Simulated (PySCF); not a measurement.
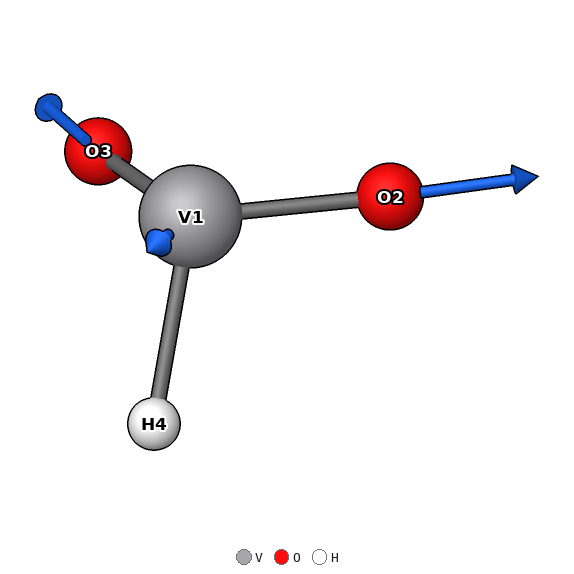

The arrows show one normal mode. Charge 0, singlet. Harmonic vibrations computed with RKS-based PBE0, V def2-TZVP, O def2-TZVP, H def2-TZVP; non-relativistic; density fitting (PySCF 2.14.0) at a stationary point of the same level.

**What kind of motion is it?**

Mostly in-phase stretching of 2 V–O bonds.

**At what wavenumber does it lie?**

1122 cm⁻¹, symmetry a' in Cs, infrared intensity 80 km/mol; it is mode 5 of 6 counted from the lowest.

The search tried a few shapes and spins; others may lie lower.

Time and hardware: the PySCF run behind this (4 atoms in its input) took 48 s of wall time on 4 threads (processor not recorded).
